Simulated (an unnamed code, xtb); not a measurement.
Ligand exchange: CH2BrF + C2H6OSi → CH3FO + C2H5BrSi

Species: CH2BrF (bromofluoromethane) `FCBr`, singlet; C2H6OSi `C=C[SiH2]O`, singlet; CH3FO `OCF`, singlet; C2H5BrSi `C=C[SiH2]Br`, singlet. The partners trade Br for OH: C–Br and Si–OH bonds give way to C–OH and Si–Br.

Shapes, held fixed at every level: PBE0-D4/def2-TZVP. Flexible molecules stand in one conformer, not always the lowest. Programs: unnamed code, xtb 6.7.1. The zero-point and thermal change to 298 K, harmonic and unscaled (PBE0-D4/def2-TZVP), is +4.7 kJ/mol.

```csv
level,kind,ΔH(298 K) (kJ/mol),less CCSD(T)/def2-TZVPP
GFN0-xTB,semi-empirical,-82.9,-73.1
HF/def2-SVP,Hartree–Fock,-43.6,-33.8
PBE-D4/def2-TZVPP,GGA,-14.8,-5.0
r2SCAN-D4/def2-TZVPP,meta-GGA,-11.5,-1.7
B3LYP-D4/def2-TZVPP,global hybrid,-9.1,+0.7
PBE0-D4/def2-TZVPP,global hybrid,-18.7,-8.9
MP2/def2-SVP,perturbation theory,-35.0,-25.2
CCSD/def2-TZVPP,coupled cluster or CI,-10.7,-0.9
CCSD(T)/def2-TZVPP,coupled cluster or CI,-9.8,0.0
```

The highest level, CCSD(T)/def2-TZVPP, gives ΔH(298 K) = -9.8 kJ/mol; the levels span -82.9 to -9.1. GFN0-xTB strays far from the other rows. The column of differences is taken from that level and isn't an error. No measured value is set beside it here. Relativity is left out for Br. Outer-core shells of Br are correlated in most correlated rows, in sets that cover them unevenly.

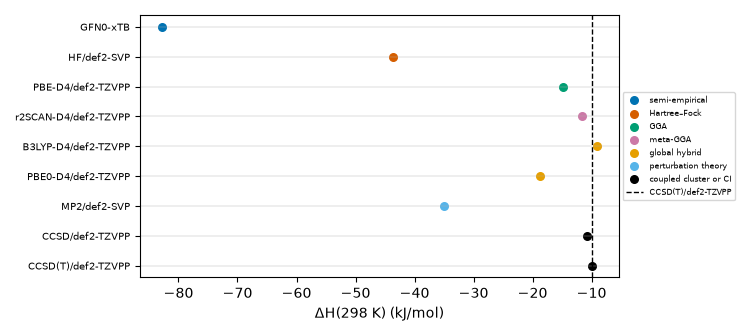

The values of the table, level by level.

Time and hardware: 50 timed runs behind this, on 1 to 4 threads of various Arm Neoverse and Intel Xeon processors (where recorded). For example: PBE0-D4/def2-TZVP vibrational analysis in the unnamed code (4 runs, 5 to 10 atoms), 14 s to 4 min each on 2 to 4 threads. Each time covers all that its run computed. Some hosts were shared with other jobs. The unnamed code was a development build.
